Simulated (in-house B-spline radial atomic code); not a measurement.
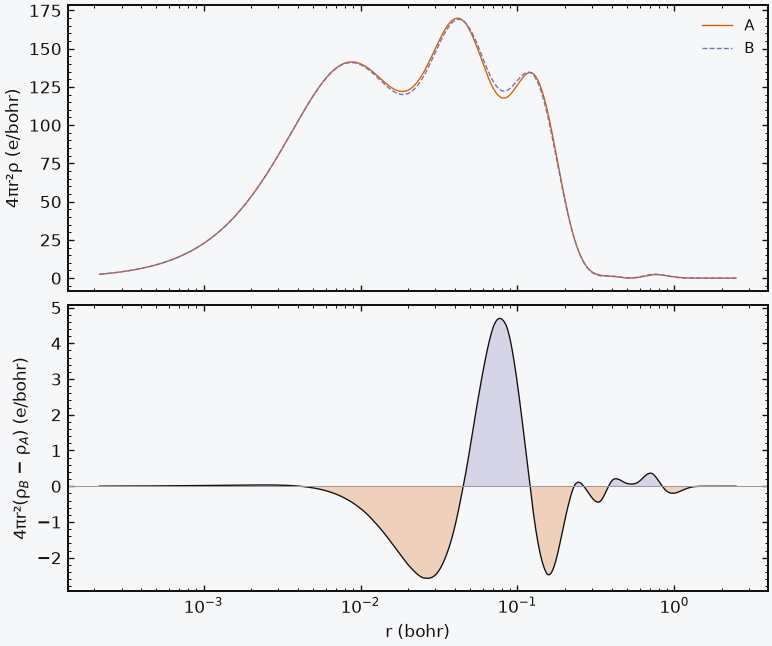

U⁶⁵⁺ (Z = 92, 27 electrons) was computed in two configurations: [Ar] 3d8 6f1 (open shells shared over both j by 2j + 1); [Ne] 3s2 3p5 3d9 6s1 (open shells shared over both j by 2j + 1). Level of theory: Dirac-Hartree-Fock, average of configuration, Fermi nucleus, basis-set limit. Computed with an in-house B-spline radial code.

The plot shows both radial densities and the radial density of run B less that of run A; on the logarithmic r axis, areas aren't charges.

Which run is A and which is B? Where does the charge move?

A is [Ar] 3d8 6f1 (open shells shared over both j by 2j + 1); B is [Ne] 3s2 3p5 3d9 6s1 (open shells shared over both j by 2j + 1). B holds 0.30 electrons more than A where the difference is positive (most at r = 0.077 bohr) and 0.30 electrons fewer where it is negative (most at r = 0.027 bohr), with no net change. The energy of B less that of A is 677.8 eV.

Time and hardware: of two timed runs behind this, the shorter needed 0.56 s of wall time and the longer 0.57 s, on one thread (processor not recorded).
